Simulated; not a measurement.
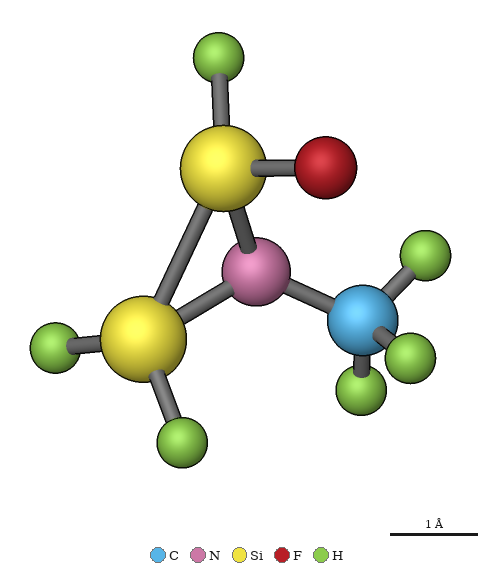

Starting structure of CH6FNSi2 (coarse preliminary run). Style: ball-and-stick. Shown at a tilt.

The start comes from a force field.

Method: RKS PBE-D4/def2-SVP.

Input
```yaml
crystal:
  periodic: [false, false, false]
  atoms:
    - {symbol: C, position_ang: [-1.010400, 0.536700, -0.622500]}
    - {symbol: N, position_ang: [-0.194300, -0.342600, 0.069900]}
    - {symbol: Si, position_ang: [1.219800, -0.972300, -0.467400]}
    - {symbol: Si, position_ang: [0.650900, -0.062200, 1.519800]}
    - {symbol: F, position_ang: [0.736400, 1.499600, 1.676000]}
    - {symbol: H, position_ang: [-0.560800, 1.541600, -0.891100]}
    - {symbol: H, position_ang: [-1.917300, 0.823900, -0.028900]}
    - {symbol: H, position_ang: [-1.387400, 0.151600, -1.572900]}
    - {symbol: H, position_ang: [1.765800, -0.091400, -1.508300]}
    - {symbol: H, position_ang: [1.035300, -2.411300, -0.732000]}
    - {symbol: H, position_ang: [-0.272600, -0.730700, 2.578100]}
basis:
  gaussian: {orbitals: def2-SVP}
hamiltonian: {xc: pbe, dispersion: d4}
relax: {f_tol: 0.03, max_steps: 200}
```

Run as
```bash
dft run in.yaml --threads 4 --pin off --events-out ev --progress --plain --max-ram 10444MiB
```

Where does the relaxation end?

The energy falls by 1.296 eV in 7 accepted moves (8 points after the start). The largest force component goes from 3 to 0.018 eV/Å. The line search rejected the trial step at point 5 of the run, counted from 0. The largest move after the best rigid fit is that of F5, 0.71 Å. By element the largest moves are F 0.71 Å, H 0.68 Å, N 0.41 Å, C 0.31 Å, Si 0.08 Å. Among the contacts that change: N2–Si3 1.639 → 1.787 Å, Si4–F5 1.572 → 1.646 Å, C1–N2 1.385 → 1.450 Å, Si4–H11 1.556 → 1.501 Å. Bond angles that change, for instance: N2–Si4–H11 102.4° → 118.3°, C1–N2–Si4 127.9° → 142.4°, C1–N2–Si3 126.1° → 138.2°.

The structure at the end:

```xyz
11

C    -1.2705    0.6228   -0.7567
N    -0.1412    0.0476   -0.0524
Si    1.2889   -0.9562   -0.4251
Si    0.5893   -0.0619    1.5156
F     1.2099    1.3119    2.1752
H    -1.0029    1.5735   -1.2693
H    -2.1038    0.8421   -0.0566
H    -1.6564   -0.0761   -1.5294
H     2.3570   -0.3391   -1.2928
H     1.0040   -2.3532   -0.9204
H    -0.2088   -0.6683    2.6326
```

The end point in the same view:

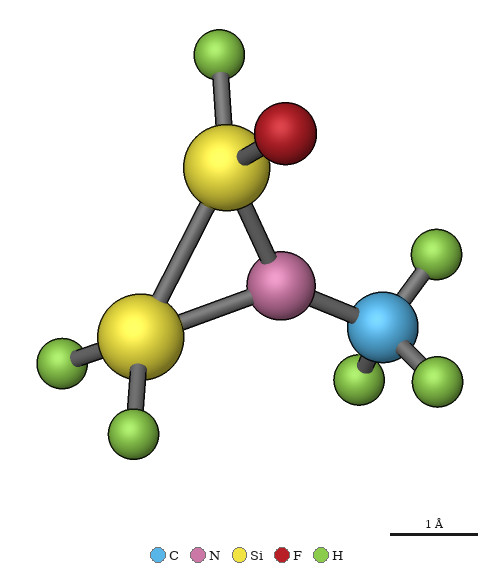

Run time: a run of the calculation behind this (11 atoms in its input) took 14 s on 4 threads of Arm Neoverse V1. The host was shared, and the program was a development build.
